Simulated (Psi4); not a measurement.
# CH5FOSn (SMILES FC[O][SnH3]), step by step, part 2 of 3

Psi4 1.11.

## (3) The doublet cation: the energy at UPBE/def2-SVPD (density fitting, core potential) (run 2)

Contents of job.dat:

```
memory 1600 mb

molecule {
  1 2
  F
  C 1 1.429786
  O 2 1.361172 1 111.07486
  Sn 3 2.055182 2 117.76371 1 53.17807
  H 2 1.116111 3 114.23282 4 -64.43941
  H 2 1.110739 5 111.23331 1 -113.92972
  H 4 1.725218 3 105.6559 2 39.42203
  H 4 1.718666 7 114.00057 3 -110.10272
  H 4 1.718651 8 113.23495 7 132.04586
  symmetry c1
}

set basis def2-SVPD
set reference uks

energy("pbe")
print_variables()
```

On the command line:

```sh
$ psi4 -n 1 job.dat job.out
```

job.out, cut to the lines that bear on the results:

```text
[...]
    !!!  WARNING: ECP capability is in beta. Please check occupations closely.  !!!
[...]
  Running in c1 symmetry.
[...]
  Nuclear repulsion =  210.606567391943827
[...]
  Multiplicity = 2
[...]
  Nalpha       = 25
  Nbeta        = 24
[...]
    Number of basis functions: 138
[...]
   @DF-UKS iter   1:  -429.23832601444400   -4.08737e-01   6.65472e-03 DIIS/ADIIS
[...]
   @DF-UKS iter  13:  -429.70940374553186   -1.23341e-07   9.24022e-07 DIIS
[...]
   @S^2 Observed:                7.527047592E-01
[...]
  @DF-UKS Final Energy:  -429.70940374553186
   => Energetics <=
    Nuclear Repulsion Energy =            210.6065673919438268
    One-Electron Energy =               -1081.0595418626292030
    Two-Electron Energy =                 484.4365313933694779
    DFT Exchange-Correlation Energy =     -43.6929606682159388
    Empirical Dispersion Energy =           0.0000000000000000
    VV10 Nonlocal Energy =                  0.0000000000000000
    Total Energy =                       -429.7094037455318585
[...]
```

It took 16 s on 1 thread of Intel Xeon 6975P-C (Granite Rapids), shared host; peak memory 0.97 GiB.

## (4) The doublet cation: a structure relaxation at UPBE/def2-SVPD (density fitting, core potential) (run 3)

Contents of job.py:

```python
import psi4

psi4.set_memory('1600 MB')
psi4.set_num_threads(1)
psi4.core.set_output_file('run.log', False)

m = psi4.geometry("""
1 2
F
C 1 1.429786
O 2 1.361172 1 111.07486
Sn 3 2.055182 2 117.76371 1 53.17807
H 2 1.116111 3 114.23282 4 -64.43941
H 2 1.110739 5 111.23331 1 -113.92972
H 4 1.725218 3 105.6559 2 39.42203
H 4 1.718666 7 114.00057 3 -110.10272
H 4 1.718651 8 113.23495 7 132.04586
units angstrom
symmetry c1
""")

psi4.set_options(dict(reference='uks', geom_maxiter=50))

energy_value = psi4.optimize("pbe/def2-SVPD")
print('E =', round(energy_value, 9))
print(m.to_string(dtype='xyz', units='Angstrom'))
for k, v in sorted(psi4.core.scalar_variables().items()):
    print(f'{k:45s} {v:18.10f}')
```

On the command line:

```sh
$ python job.py
```

run.log:

```text
gradient() will perform analytic gradient computation.

   => Loading Basis Set <=

    Name: DEF2-SVPD
    Role: ORBITAL
    Keyword: BASIS

    !!!  WARNING: ECP capability is in beta. Please check occupations closely.  !!!

         ---------------------------------------------------------
                                   SCF
                              UKS Reference
                        1 Threads,   1525 MiB Core
         ---------------------------------------------------------

  ==> Geometry <==

    Molecular point group: c1
    Full point group: C1

    Geometry (in Angstrom), charge = 1, multiplicity = 2:

       Center              X                  Y                   Z               Mass
    ------------   -----------------  -----------------  -----------------  -----------------
         F           -1.046149921627     1.943675611208    -1.187621326853    18.998403162730
         C           -1.046149921627     1.943675611208     0.242164673147    12.000000000000
         O           -1.046149921627     0.673550496712     0.731624995454    15.994914619570
[... 5 lines of this table left out ...]
         H           -0.109502592503    -1.252822459069    -1.448868500742     1.007825032230

  Running in c1 symmetry.

  Rotational constants: A =      0.36091  B =      0.06277  C =      0.05650 [cm^-1]
  Rotational constants: A =  10819.77385  B =   1881.74309  C =   1693.92415 [MHz]
  Nuclear repulsion =  210.606567391943827

  Charge       = 1
  Multiplicity = 2
  Electrons    = 49
  Nalpha       = 25
  Nbeta        = 24

  ==> Algorithm <==

  SCF Algorithm Type is DF.
  DIIS enabled.
  MOM disabled.
  Fractional occupation disabled.
  Guess Type is SAD.
  Energy threshold   = 1.00e-08
  Density threshold  = 1.00e-08
  Integral threshold = 1.00e-12

  ==> Primary Basis <==

  Basis Set: DEF2-SVPD
    Blend: DEF2-SVPD
    Number of shells: 58
    Number of basis functions: 138
    Number of Cartesian functions: 147
    Spherical Harmonics?: true
    Max angular momentum: 2

  Core potential: DEF2-SVPD
    Number of shells: 4
    Number of ECP primitives: 18
    Number of ECP core electrons: 28
    Max angular momentum: 3

  ==> DFT Potential <==

   => LibXC <=

    Version 7.1.2

   => Composite Functional: PBE <=

    PBE GGA Exchange-Correlation Functional

    Deriv               =              1
    GGA                 =           TRUE
    Meta                =          FALSE

    Exchange Hybrid     =          FALSE
    MP2 Hybrid          =          FALSE

   => Exchange Functionals <=

    1.0000     XC_GGA_X_PBE

   => Correlation Functionals <=

    1.0000     XC_GGA_C_PBE

   => LibXC Density Thresholds  <==

    XC_GGA_C_PBE:  1.00E-12
    XC_GGA_X_PBE:  1.00E-15

   => Molecular Quadrature <=

    Radial Scheme          =       TREUTLER
    Pruning Scheme         =           NONE
    Nuclear Scheme         =       TREUTLER

    Blocking Scheme        =         OCTREE
    BS radius alpha        =              1
    Pruning alpha          =              1
    Radial Points          =             75
    Spherical Points       =            302
    Total Points           =         195627
    Total Blocks           =           1499
    Max Points             =            256
    Max Functions          =            137
    Weights Tolerance      =       1.00E-15

   => Loading Basis Set <=

    Name: (DEF2-SVPD AUX)
    Role: JKFIT
    Keyword: DF_BASIS_SCF

  ==> Integral Setup <==

  DFHelper Memory: AOs need 0.082 GiB; user supplied 0.459 GiB.
  SCF_SUBTYPE=INCORE selected. In-core MEM_DF algorithm will be used.
  Using in-core AOs.

  ==> MemDFJK: Density-Fitted J/K Matrices <==

    J tasked:                   Yes
    K tasked:                    No
    wK tasked:                   No
    Memory [MiB]:               469
    Algorithm:                 Core
    Schwarz Cutoff:           1E-12
    Mask sparsity (%):       0.9032
    Fitting Condition:        1E-10

   => Auxiliary Basis Set <=

  Basis Set: (DEF2-SVPD AUX)
    Blend: DEF2-UNIVERSAL-JKFIT
    Number of shells: 151
    Number of basis functions: 537
    Number of Cartesian functions: 684
    Spherical Harmonics?: true
    Max angular momentum: 5

  Cached 100.0% of DFT collocation blocks in 0.659 [GiB].

  Minimum eigenvalue in the overlap matrix is 2.9707655112E-04.
  Reciprocal condition number of the overlap matrix is 3.4100045775E-05.
    Using symmetric orthogonalization.

  ==> Pre-Iterations <==

  SCF Guess: Superposition of Atomic Densities via on-the-fly atomic UHF (no occupation information).

   -------------------------
    Irrep   Nso     Nmo
   -------------------------
     A        138     138
   -------------------------
    Total     138     138
   -------------------------

  ==> Iterations <==

                           Total Energy        Delta E     RMS |[F,P]|

[... 4 lines left out ...]
   @DF-UKS iter   4:  -429.46807239825921    4.63583e-03   5.09502e-03 ADIIS/DIIS
[... 7 lines left out ...]
   @DF-UKS iter  12:  -429.70940362219073   -1.95950e-07   2.40368e-06 DIIS
[... 15 lines left out ...]
   @Spin Contamination Metric:   2.705374386E-03
[... 53 lines left out ...]
    One-Electron Energy =               -1081.0593911290889082
[... 30 lines left out ...]
 Dipole Z            :          2.7641052           -2.2613931            0.5027121
[... 280 lines left out ...]
                           Total Energy        Delta E     RMS |[F,P]|
[... 8 lines left out ...]
   @DF-UKS iter   7:  -429.72351961739099   -3.10291e-05   1.85249e-05 DIIS
[... 7 lines left out ...]
  Energy and wave function converged.
[... 25 lines left out ...]
    Nuclear Repulsion Energy =            207.5173364046389679
[... 30 lines left out ...]
 Dipole Y            :        -49.8437280           50.7355599            0.8918319
[... 211 lines left out ...]
                           Total Energy        Delta E     RMS |[F,P]|
[... 8 lines left out ...]
   @DF-UKS iter   7:  -429.73056921003916   -2.99094e-06   4.67719e-06 DIIS
[... 7 lines left out ...]
  Energy and wave function converged.
[... 25 lines left out ...]
    Nuclear Repulsion Energy =            206.2840550934254225
[... 30 lines left out ...]
 Dipole Y            :        -54.8405533           55.7493560            0.9088027
[... 211 lines left out ...]
                           Total Energy        Delta E     RMS |[F,P]|
[... 8 lines left out ...]
   @DF-UKS iter   7:  -429.73202846403080   -1.22342e-07   2.01856e-06 DIIS
[... 15 lines left out ...]
   @S^2 Expected:                7.500000000E-01
[... 17 lines left out ...]
    Two-Electron Energy =                 479.3887627628969312
[... 72 lines left out ...]
    Weights Tolerance      =       1.00E-15
[... 153 lines left out ...]
   @DF-UKS iter   1:  -429.73215640354118   -1.17833e-02   1.97296e-04 ADIIS/DIIS
[... 7 lines left out ...]
   @DF-UKS iter   9:  -429.73276503523897   -5.01524e-09   1.35012e-07 DIIS
[... 15 lines left out ...]
   @S   Observed:                5.000000000E-01
[... 17 lines left out ...]
    VV10 Nonlocal Energy =                  0.0000000000000000
[... 124 lines left out ...]
	   Step    Total Energy     Delta E     Max Force     RMS Force      Max Disp      RMS Disp
[... 112 lines left out ...]
   @DF-UKS iter   4:  -429.73289628426505   -5.92262e-05   1.25990e-05 DIIS
[... 15 lines left out ...]
   @Spin Contamination Metric:   2.793218783E-03
[... 17 lines left out ...]
    One-Electron Energy =               -1070.9371114826494704
[... 30 lines left out ...]
 Dipole Z            :         -3.3817670            3.8662416            0.4844746
[... 212 lines left out ...]
   @DF-UKS iter   0:  -429.73316054578390   -4.29733e+02   1.35522e-04
[... 7 lines left out ...]
   @DF-UKS iter   8:  -429.73291962774465   -2.06398e-10   4.64191e-08 DIIS
[... 15 lines left out ...]
   @S   Observed:                5.000000000E-01
[... 17 lines left out ...]
    VV10 Nonlocal Energy =                  0.0000000000000000
[... 124 lines left out ...]
	   Step    Total Energy     Delta E     Max Force     RMS Force      Max Disp      RMS Disp
[... 101 lines left out ...]
   @DF-UKS iter   4:  -429.73292540699549   -2.98884e-07   2.64080e-06 DIIS
[... 15 lines left out ...]
   @S^2 Expected:                7.500000000E-01
[... 17 lines left out ...]
    Two-Electron Energy =                 479.9313254305032501
[... 72 lines left out ...]
    Weights Tolerance      =       1.00E-15
[... 164 lines left out ...]
   @DF-UKS iter   1:  -429.73292541595185   -1.89958e-04   1.16794e-05 DIIS
[... 7 lines left out ...]
   @DF-UKS iter   9:  -429.73292678600143   -2.10321e-12   3.48511e-09 DIIS
[... 22 lines left out ...]
  @DF-UKS Final Energy:  -429.73292678600143
[... 33 lines left out ...]
 Dipole X            :         -0.0353520            0.0354312            0.0000792
[... 175 lines left out ...]
    Weights Tolerance      =       1.00E-15
[... 27 lines left out ...]
   @DF-UKS iter   6:  -429.73292708936992   -2.17597e-10   4.70875e-08 DIIS
[... 15 lines left out ...]
   @S   Observed:                5.000000000E-01
[... 37 lines left out ...]
    Final Occupation by Irrep:
              A
    DOCC [    24 ]
    SOCC [     1 ]
    NA   [    25 ]
    NB   [    24 ]

  @DF-UKS Final Energy:  -429.73292708940500

   => Energetics <=

    Nuclear Repulsion Energy =            205.9200623475500720
    One-Electron Energy =               -1071.9557821222306302
    Two-Electron Energy =                 480.0058353632122703
    DFT Exchange-Correlation Energy =     -43.7030426779367644
    Empirical Dispersion Energy =           0.0000000000000000
    VV10 Nonlocal Energy =                  0.0000000000000000
    Total Energy =                       -429.7329270894049955

  UHF NO Occupations:
  HONO-2 :   23  A 1.9997241
  HONO-1 :   24  A 1.9993702
  HONO-0 :   25  A 1.0000000
  LUNO+0 :   26  A 0.0006298
  LUNO+1 :   27  A 0.0002759
  LUNO+2 :   28  A 0.0001897
  LUNO+3 :   29  A 0.0001034

Computation Completed

Properties will be evaluated at   0.000000,   0.000000,   0.000000 [a0]

Properties computed using the SCF density matrix

 Multipole Moments:

 ------------------------------------------------------------------------------------
     Multipole            Electronic (a.u.)      Nuclear  (a.u.)        Total (a.u.)
 ------------------------------------------------------------------------------------

 L = 1.  Multiply by 2.5417464519 to convert [e a0] to [Debye]
 Dipole X            :         -0.0051226            0.0051771            0.0000545
 Dipole Y            :        -56.4526457           57.4155944            0.9629487
 Dipole Z            :         -4.2349078            4.7207788            0.4858710
 Magnitude           :                                                    1.0785828

 ------------------------------------------------------------------------------------

	total time  =          8 seconds =       0.13 minutes

         ------------------------------------------------------------
                                   SCF GRAD
         ------------------------------------------------------------

  ==> Geometry <==

    Molecular point group: c1
    Full point group: C1

    Geometry (in Angstrom), charge = 1, multiplicity = 2:

       Center              X                  Y                   Z               Mass
    ------------   -----------------  -----------------  -----------------  -----------------
         F            0.000181864096     2.356289117608    -0.933550818533    18.998403162730
         C            0.000181864096     2.356289117608     0.427253195689    12.000000000000
         O            0.000181864096     1.172205196314     1.006627607236    15.994914619570
[... 5 lines of this table left out ...]
         H           -1.454923841921    -0.574965452842    -0.920635661885     1.007825032230

  Nuclear repulsion =  205.920062347550072

   => Molecular Quadrature <=

    Radial Scheme          =       TREUTLER
    Pruning Scheme         =           NONE
    Nuclear Scheme         =       TREUTLER

    Blocking Scheme        =         OCTREE
    BS radius alpha        =              1
    Pruning alpha          =              1
    Radial Points          =             75
    Spherical Points       =            302
    Total Points           =         195746
    Total Blocks           =           1515
    Max Points             =            256
    Max Functions          =            138
    Weights Tolerance      =       1.00E-15

  -Total Gradient:
     Atom            X                  Y                   Z
    ------   -----------------  -----------------  -----------------
       1       -0.000003476737    -0.000007034897     0.000020047684
       2       -0.000008020127     0.000079011224    -0.000000602074
       3       -0.000006350353    -0.000067371977    -0.000048445312
[... 5 lines of this table left out ...]
       9        0.000002696725     0.000014009411     0.000006081833

	total time  =          4 seconds =       0.07 minutes

    			-----------------------------------------

    			 OPTKING 3.0: for geometry optimizations

    			        with contributions from

    			-----------------------------------------

	                            ===> Fragment 1 <==

	 Z (Atomic Numbers)          Masses                          Geom
	       9.000000            18.998403          0.00034367  4.45274110 -1.76415537
	       6.000000            12.000000          0.00034367  4.45274110  0.80739153
	       8.000000            15.994915          0.00034367  2.21514678  1.90225049
[... 5 lines of this table left out ...]
	       1.000000             1.007825         -2.74940759 -1.08652724 -1.73974926

	 - Coordinate -           - BOHR/RAD -       - ANG/DEG -
	 R(1,2)           =         2.571547           1.360804
	 R(2,3)           =         2.491093           1.318230
	 R(2,5)           =         2.155499           1.140641
[... 23 lines of this table left out ...]
	 D(4,3,2,6)       =         2.170232         124.345136

	        --- Internal Coordinate Step in ANG or DEG, aJ/ANG or AJ/DEG ---
	-------------------------------------------------------------------------------
	           Coordinate      Previous         Force          Change          New
	           ----------      --------        ------          ------        ------
	               R(1,2)       1.36080        0.00013       -0.00001       1.36079
	               R(2,3)       1.31823       -0.00026       -0.00002       1.31821
	               R(2,5)       1.14064        0.00007        0.00003       1.14067
[... 23 lines of this table left out ...]
	           D(4,3,2,6)     124.34514        0.00000        0.00731     124.35245
	-------------------------------------------------------------------------------

	                                 ==> Convergence Check <==

	Measures of convergence in internal coordinates in au.

	Criteria marked as inactive (o), active & met (*), and active & unmet ( ).

	----------------------------------------------------------------------------------------------
	   Step    Total Energy     Delta E     Max Force     RMS Force      Max Disp      RMS Disp
	----------------------------------------------------------------------------------------------
	  Convergence Criteria     1.00e-06 *    3.00e-04 *             o    1.20e-03 *             o
	----------------------------------------------------------------------------------------------
	    10    -429.73292709   -3.03e-07 *    7.00e-05 *    2.19e-05 o    6.93e-04 *    2.22e-04 o  ~
	----------------------------------------------------------------------------------------------

Next Geometry in Ang
	Fragment 1 (Ang)

	    F  -0.0000103955   2.3557502355  -0.9334764786
	    C   0.0002119215   2.3561843952   0.4273178477
	    O   0.0003392982   1.1723333642   1.0071226962
[... 5 lines of this table left out ...]
	    H  -1.4548553026  -0.5750845086  -0.9209176591

    Final optimized geometry and variables:
    Molecular point group: c1
    Full point group: C1

    Geometry (in Angstrom), charge = 1, multiplicity = 2:

    F
    C             1    1.360804
    O             2    1.318230      1  116.072587
    SN            3    2.224453      2  125.899258      1   -0.008090
    H             2    1.140641      3  110.071664      4 -124.350100
    H             2    1.140606      5  101.688807      1 -114.968120
    H             4    1.715015      3   97.575853      2   58.645684
    H             4    1.702698      7  120.006255      3 -100.596458
    H             4    1.715024      8  120.036123      7  156.293071

[set-up sections that repeat, and orbital energies of the middle runs, are left out above]
```

Run time: 2.6 min. Hardware: 1 thread of Intel Xeon 6975P-C (Granite Rapids), shared host; peak memory 1.1 GiB.

Step by step:

```tsv
step	energy from the first frame kept (eV)	largest force (eV/Å)
0	0.0000	2.4512
1	-0.3843	1.6392
2	-0.5759	0.2386
3	-0.6157	0.1912
4	-0.6357	0.0770
5	-0.6393	0.0342
6	-0.6399	0.0334
7	-0.6401	0.0256
8	-0.6401	0.0103
9	-0.6401	0.0043
```

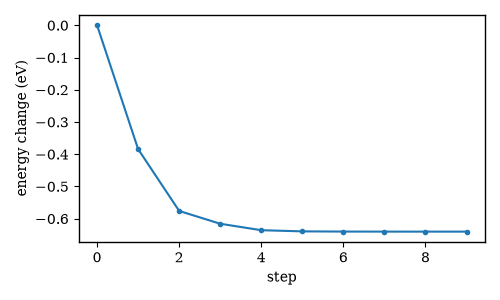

Energy along the run.

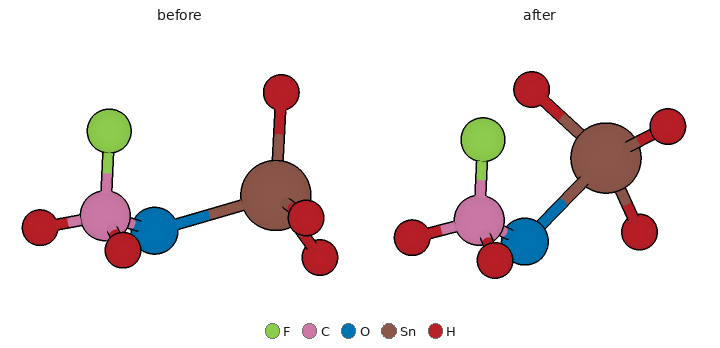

Before and after, at one scale.

After the run. Bond lengths: F1–C2 1.361 Å, C2–O3 1.318 Å, O3–Sn4 2.224 Å, C2–H5 1.141 Å, C2–H6 1.141 Å, Sn4–H7 1.715 Å, Sn4–H8 1.703 Å, Sn4–H9 1.715 Å. Some angles: F1–C2–O3 116.1°, C2–O3–Sn4 125.9°, F1–C2–H5 109.0°, F1–C2–H6 109.0°, O3–C2–H5 110.1°, O3–C2–H6 110.1°, O3–Sn4–H7 97.6°, O3–Sn4–H8 95.3°, O3–Sn4–H9 97.5°, H5–C2–H6 101.7°.

## (5) The doublet anion: the energy at UPBE/def2-SVPD (density fitting, core potential) (run 4)

Contents of ch5fosn.py:

```python
import psi4

psi4.set_memory('1600 MB')
psi4.set_num_threads(1)
psi4.set_output_file('run.log', False)

geom = psi4.geometry("""
-1 2
F
C 1 1.429786
O 2 1.361172 1 111.07486
Sn 3 2.055182 2 117.76371 1 53.17807
H 2 1.116111 3 114.23282 4 -64.43941
H 2 1.110739 5 111.23331 1 -113.92972
H 4 1.725218 3 105.6559 2 39.42203
H 4 1.718666 7 114.00057 3 -110.10272
H 4 1.718651 8 113.23495 7 132.04586
units angstrom
symmetry c1
""")

psi4.set_options({
    'basis': 'def2-SVPD',
    'reference': 'uks',
})

e = psi4.energy('PBE', molecule=geom)
print(f'PBE energy: {e:.10f} Eh')
```

On the command line:

```sh
$ python ch5fosn.py
```

run.log, cut to the lines that bear on the results:

```text
[...]
    !!!  WARNING: ECP capability is in beta. Please check occupations closely.  !!!
[...]
  Running in c1 symmetry.
[...]
  Nuclear repulsion =  210.606567391943827
[...]
  Multiplicity = 2
[...]
  Nalpha       = 26
  Nbeta        = 25
[...]
    Number of basis functions: 138
[...]
   @DF-UKS iter   1:  -429.37012393781282   -5.40535e-01   7.80403e-03 DIIS/ADIIS
[...]
   @DF-UKS iter  12:  -430.05087154871779   -1.24344e-07   8.28722e-07 DIIS
[...]
   @S^2 Observed:                7.505080498E-01
[...]
  @DF-UKS Final Energy:  -430.05087154871779
   => Energetics <=
    Nuclear Repulsion Energy =            210.6065673919438268
    One-Electron Energy =               -1101.0060116789813947
    Two-Electron Energy =                 504.5597425655789721
    DFT Exchange-Correlation Energy =     -44.2111698272592193
    Empirical Dispersion Energy =           0.0000000000000000
    VV10 Nonlocal Energy =                  0.0000000000000000
    Total Energy =                       -430.0508715487177938
[...]
```

On the terminal:

```text
PBE energy: -430.0508715487 Eh
```

It took 15 s on 1 thread of Intel Xeon 6975P-C (Granite Rapids), shared host; peak memory 0.97 GiB.

[end of part 2 of 3]
